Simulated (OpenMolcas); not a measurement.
**CHO+ (SMILES C#[O+]): a chain of runs**

Aim: the energy (UHF/STO-3G), then a single-point energy (CASSCF(4,4)/STO-3G), then the energy (CASPT2(4,4)/STO-3G), then a single-point energy (SC-NEVPT2(4,4)/STO-3G), then the energy (MRCI(4,4)/STO-3G) of CHO+. 

The results are computed with OpenMolcas 26.06.

### Step 1. The system as given

The species is CHO+ (3 atoms), meant as a singlet with charge +1. SMILES: `C#[O+]`. One bond was lengthened or shortened from a relaxed shape.

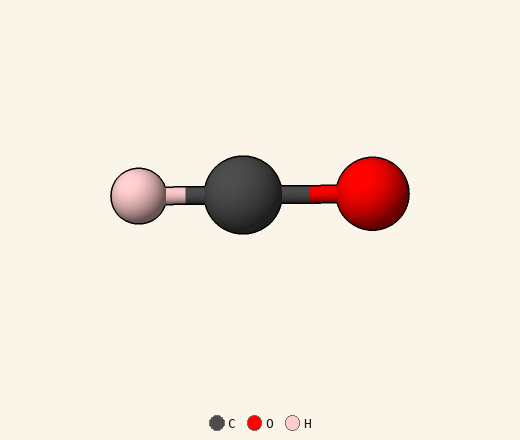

Viewed from a chosen angle; carbon dark grey, oxygen red, hydrogen pink.

### Step 2. A single-point energy at UHF/STO-3G (run 1)

step1.input

```
* CHO Hartree-Fock
&GATEWAY
BASLIB = $CurrDir
COORD
3
angstrom
C       -0.040220      -0.262170      -0.050766
O        0.164200       1.060720       0.207090
H       -0.205740      -1.327650      -0.259456
BASIS = STO-3G
GROUP = NoSym
&SEWARD
&SCF
UHF
CHARGE = 1
SCRAMBLE = 0.25
PRORBITALS = 1 1
```

The basis set STO-3G is read from a file made from the Basis Set Exchange's data (not shown).

Started as:

```console
$ export MOLCAS_MEM=1860
$ pymolcas step1.input > step1.log
```

Standard output:

```text
--- Start Module: gateway ---
[...]
--- Stop Module: gateway /rc=_RC_ALL_IS_WELL_ ---
--- Start Module: seward ---
[...]
      Basis functions           11
--- Stop Module: seward /rc=_RC_ALL_IS_WELL_ ---
--- Start Module: scf ---
[...]
       Convergence after  41 Iterations
[...]
::    Total SCF energy                               -111.4549155534
[...]
      Total spin, S                                     0.6720702875
[...]
      Total electronic charge=   14.000000
      Total            charge=    1.000000
[...]
      Dipole Moment (debye):
      Origin of the operator (angstrom)=    0.0668    0.4304    0.0842
                   X= -4.0671E-01               Y= -2.6247E+00               Z= -5.1291E-01           Total=  2.7051E+00
      Center of Charge (angstrom)
[...]
--- Stop Module: scf /rc=_RC_ALL_IS_WELL_ ---
[...]
```

Wall time 2.2 s (1 thread of Arm Neoverse V2, shared host); peak memory 0.37 GiB.

### Step 3. A single-point energy at CASSCF(4,4)/STO-3G (run 2)

step2.input

```
&GATEWAY
 BasLib=$CurrDir
 Coord
 3
 angstrom
 C       -0.040220      -0.262170      -0.050766
 O        0.164200       1.060720       0.207090
 H       -0.205740      -1.327650      -0.259456
 Basis=STO-3G
 Group=NoSym

&SEWARD

&RASSCF
 FileOrb=$CurrDir/step1.UnaOrb
 Spin=1
 Nactel=4 0 0
 Inactive=5
 Ras2=4
 OrbListing=Nothing
 OrbAppear=Compact
```

The basis set STO-3G is read from a file made from the Basis Set Exchange's data (not shown).

Started as:

```console
$ export MOLCAS_MEM=1860
$ pymolcas step2.input > step2.log
```

Standard output:

```text
--- Start Module: gateway ---
[...]
--- Stop Module: gateway /rc=_RC_ALL_IS_WELL_ ---
--- Start Module: seward ---
[...]
      Basis functions           11
--- Stop Module: seward /rc=_RC_ALL_IS_WELL_ ---
--- Start Module: rasscf ---
[...]
      Number of active orbitals                  4
[...]
      Spin quantum number                      0.0
[...]
      Active orbitals                            4
[...]
      Number of CSFs                            20
[...]
      Number of root(s) required                 1
[...]
      Convergence after 38 iterations
[...]
      printout of CI-coefficients larger than  0.05 for root  1
      energy=    -111.547719
      conf/sym  1111     Coeff  Weight
             1  2200  -0.93142 0.86754
             6  2020   0.19530 0.03814
            10  udud  -0.17106 0.02926
            14  0202   0.19530 0.03814
            15  uudd  -0.12568 0.01579
            16  u02d  -0.05256 0.00276
[...]
      Natural orbitals and occupation numbers for root  1
      sym 1:   1.863684   1.863684   0.136316   0.136316
      ************************************************************************************************************************
      *                                                    Final results                                                     *
[...]
::    RASSCF root number  1 Total energy:   -111.54771933
[...]
      Total electronic charge=   14.000000
      Total            charge=    1.000000
[...]
      Dipole Moment (debye):
      Origin of the operator (angstrom)=    0.0668    0.4304    0.0842
                   X= -5.1245E-01               Y= -3.3085E+00               Z= -6.4628E-01           Total=  3.4098E+00
      Center of Charge (angstrom)
[...]
--- Stop Module: rasscf /rc=_RC_ALL_IS_WELL_ ---
[...]
```

It took 2 s on 1 thread of Arm Neoverse V2, shared host; peak memory 0.37 GiB.

### Step 4. A single-point energy at CASPT2(4,4)/STO-3G (run 3)

step3.inp

```
&GATEWAY
  BASLIB
  $CurrDir
  COORD
  3
  angstrom
  C       -0.040220      -0.262170      -0.050766
  O        0.164200       1.060720       0.207090
  H       -0.205740      -1.327650      -0.259456
  BASIS
  STO-3G
  GROUP
  NoSym

&SEWARD

&RASSCF
  FILEORB
  $CurrDir/step2.RasOrb
  SPIN
  1
  NACTEL
  4 0 0
  INACTIVE
  5
  RAS2
  4
  ORBLISTING
  Nothing
  ORBAPPEAR
  Compact

&CASPT2
  IMAGINARY
  0.1
  FROZEN
  2
```

The basis set STO-3G is read from a file made from the Basis Set Exchange's data (not shown).

Started as:

```console
$ export MOLCAS_MEM=1860
$ pymolcas step3.inp > step3.log
```

Standard output:

```text
--- Start Module: gateway ---
[...]
--- Stop Module: gateway /rc=_RC_ALL_IS_WELL_ ---
[...]
      Basis functions           11
[...]
--- Start Module: rasscf ---
[...]
      Number of active orbitals                  4
[...]
      Spin quantum number                      0.0
[...]
      Active orbitals                            4
[...]
      Number of CSFs                            20
[...]
      Number of root(s) required                 1
[...]
      Convergence after  4 iterations
[...]
      printout of CI-coefficients larger than  0.05 for root  1
      energy=    -111.547719
      conf/sym  1111     Coeff  Weight
             1  2200  -0.93142 0.86754
             6  2020   0.19530 0.03814
            10  udud  -0.17106 0.02926
            14  0202   0.19530 0.03814
            15  uudd  -0.12567 0.01579
            16  u02d  -0.05256 0.00276
[...]
      Natural orbitals and occupation numbers for root  1
      sym 1:   1.863683   1.863683   0.136317   0.136317
      ************************************************************************************************************************
      *                                                    Final results                                                     *
[...]
::    RASSCF root number  1 Total energy:   -111.54771933
[...]
      Total electronic charge=   14.000000
      Total            charge=    1.000000
[...]
      Dipole Moment (debye):
      Origin of the operator (angstrom)=    0.0668    0.4304    0.0842
                   X= -5.1245E-01               Y= -3.3086E+00               Z= -6.4627E-01           Total=  3.4098E+00
      Center of Charge (angstrom)
[...]
--- Stop Module: rasscf /rc=_RC_ALL_IS_WELL_ ---
--- Start Module: caspt2 ---
[...]
 ###    WARNING: User changed nr of frozen orbitals.                         ###
 ###############################################################################
[...]
      E2 (Variational):          -0.0707719209
      Total energy:            -111.6184912512
[...]
      Reference weight:           0.96659
[...]
::    CASPT2 Root  1     Total energy:   -111.61849125
[...]
--- Stop Module: caspt2 /rc=_RC_ALL_IS_WELL_ ---
[...]
```

Run time: 1.5 s. Hardware: 1 thread of Arm Neoverse V2, shared host; peak memory 0.37 GiB.

### Step 5. The energy at SC-NEVPT2(4,4)/STO-3G (run 4)

step4.input

```
&GATEWAY
  BasLib=$CurrDir
  Coord
  3
  angstrom
  C       -0.040220      -0.262170      -0.050766
  O        0.164200       1.060720       0.207090
  H       -0.205740      -1.327650      -0.259456
  Basis=STO-3G
  Group=NoSym

&SEWARD

&RASSCF
  FileOrb=$CurrDir/step2.RasOrb
  Spin=1
  Nactel=4 0 0
  Inactive=5
  Ras2=4
  OrbListing=Nothing
  OrbAppear=Compact

&CASPT2
  SC-NEVPT2
  Frozen=2
```

The basis set STO-3G is read from a file made from the Basis Set Exchange's data (not shown).

Started as:

```console
$ export MOLCAS_MEM=1860
$ pymolcas step4.input > step4.log
```

Standard output:

```text
--- Start Module: gateway ---
[...]
--- Stop Module: gateway /rc=_RC_ALL_IS_WELL_ ---
[...]
      Basis functions           11
[...]
--- Start Module: rasscf ---
[...]
      Number of active orbitals                  4
[...]
      Spin quantum number                      0.0
[...]
      Active orbitals                            4
[...]
      Number of CSFs                            20
[...]
      Number of root(s) required                 1
[...]
      Convergence after  4 iterations
[...]
      printout of CI-coefficients larger than  0.05 for root  1
      energy=    -111.547719
      conf/sym  1111     Coeff  Weight
             1  2200  -0.93142 0.86754
             6  2020   0.19530 0.03814
            10  udud  -0.17106 0.02926
            14  0202   0.19530 0.03814
            15  uudd  -0.12567 0.01579
            16  u02d  -0.05256 0.00276
[...]
      Natural orbitals and occupation numbers for root  1
      sym 1:   1.863683   1.863683   0.136317   0.136317
      ************************************************************************************************************************
      *                                                    Final results                                                     *
[...]
::    RASSCF root number  1 Total energy:   -111.54771933
[...]
      Total electronic charge=   14.000000
      Total            charge=    1.000000
[...]
      Dipole Moment (debye):
      Origin of the operator (angstrom)=    0.0668    0.4304    0.0842
                   X= -5.1245E-01               Y= -3.3086E+00               Z= -6.4627E-01           Total=  3.4098E+00
      Center of Charge (angstrom)
[...]
--- Stop Module: rasscf /rc=_RC_ALL_IS_WELL_ ---
--- Start Module: caspt2 ---
[...]
 ###    WARNING: User changed nr of frozen orbitals.                         ###
 ###############################################################################
[...]
      E2 (Variational):          -0.0727196522
[...]
      E2 (Variational):          -0.0722228465
      Total energy:            -111.6199421769
[...]
      Reference weight:           0.96572
[...]
::    SC-NEVPT2 Root  1     Total energy:   -111.61994218
[...]
--- Stop Module: caspt2 /rc=_RC_ALL_IS_WELL_ ---
[...]
```

Wall time 1.5 s (1 thread of Arm Neoverse V2, shared host); peak memory 0.37 GiB.

### Step 6. A single-point energy at MRCI(4,4)/STO-3G (run 5)

step5.inp

```
* CHO MRCI
&gateway
baslib = $CurrDir
coord
3
angstrom
C       -0.040220      -0.262170      -0.050766
O        0.164200       1.060720       0.207090
H       -0.205740      -1.327650      -0.259456
basis = STO-3G
group = NoSym
&seward
&rasscf
fileorb = $CurrDir/step2.RasOrb
spin = 1
nactel = 4 0 0
inactive = 5
ras2 = 4
orblisting = Nothing
orbappear = Compact
&motra
lumorb
frozen = 2
&guga
electrons = 10
spin = 1
inactive = 3
active = 4
ciall = 1
&mrci
sdci
```

The basis set STO-3G is read from a file made from the Basis Set Exchange's data (not shown).

Started as:

```console
$ export MOLCAS_MEM=1860
$ pymolcas step5.inp > step5.log
```

Standard output:

```text
--- Start Module: gateway ---
[...]
--- Stop Module: gateway /rc=_RC_ALL_IS_WELL_ ---
[...]
      Basis functions           11
[...]
      Number of active orbitals                  4
[...]
      Spin quantum number                      0.0
[...]
      Active orbitals                            4
[...]
      Number of CSFs                            20
[...]
      Number of root(s) required                 1
[...]
      Convergence after  4 iterations
[...]
      printout of CI-coefficients larger than  0.05 for root  1
      energy=    -111.547719
      conf/sym  1111     Coeff  Weight
             1  2200  -0.93142 0.86754
             6  2020   0.19530 0.03814
            10  udud  -0.17106 0.02926
            14  0202   0.19530 0.03814
            15  uudd  -0.12567 0.01579
            16  u02d  -0.05256 0.00276
[...]
      Natural orbitals and occupation numbers for root  1
      sym 1:   1.863683   1.863683   0.136317   0.136317
      ************************************************************************************************************************
      *                                                    Final results                                                     *
[...]
::    RASSCF root number  1 Total energy:   -111.54771933
[...]
      Dipole Moment (debye):
      Origin of the operator (angstrom)=    0.0668    0.4304    0.0842
                   X= -5.1245E-01               Y= -3.3086E+00               Z= -6.4627E-01           Total=  3.4098E+00
      Center of Charge (angstrom)
[...]
      *** WARNING: Default frozen orbitals is overwritten by user input.
      *** Default values:   2
[...]
--- Start Module: guga ---
[...]
--- Stop Module: guga /rc=_RC_ALL_IS_WELL_ ---
--- Start Module: mrci ---
[...]
       (But an ACPF correction will be computed)
       USE THE DEFAULT ACPF G-VALUE GFAC=  0.20000000000000001
[...]
                      CI ENERGY:  -111.63905931
[...]
                ACPF CORRECTION:    -0.00441441
[...]
      Total electronic charge=   14.000000
      Total            charge=    1.000000
[...]
     ACPF CORRECTION:     -0.00441441
[...]
  CI State   1     Total energy:   -111.63905931     QDav:     -0.00558550     QACPF:     -0.00441441
[...]
--- Stop Module: mrci /rc=_RC_ALL_IS_WELL_ ---
[...]
```

Wall time 1.7 s (1 thread of Arm Neoverse V2, shared host); peak memory 0.37 GiB.

### Step 7. What came out

```
                                  quantity          value
           run 1, UHF/STO-3G: total energy  -111.45492 Eh
            run 1, UHF/STO-3G: HOMO energy      -22.36 eV
            run 1, UHF/STO-3G: LUMO energy       -5.05 eV
          run 1, UHF/STO-3G: HOMO–LUMO gap       17.30 eV
                   run 1, UHF/STO-3G: ⟨S²⟩          1.124
   run 2, CASSCF(4,4)/STO-3G: total energy  -111.54772 Eh
   run 3, CASPT2(4,4)/STO-3G: total energy  -111.61849 Eh
run 4, SC-NEVPT2(4,4)/STO-3G: total energy  -111.61994 Eh
     run 5, MRCI(4,4)/STO-3G: total energy  -111.63906 Eh
```

In words: ⟨S²⟩ (run 1, UHF/STO-3G) is 1.12 where a pure singlet has 0.00: the reference is spin-contaminated. Mulliken charges (run 5, MRCI(4,4)/STO-3G) of the CASSCF density run from +0.27 on O2 to +0.39 on C1; they depend strongly on the basis.
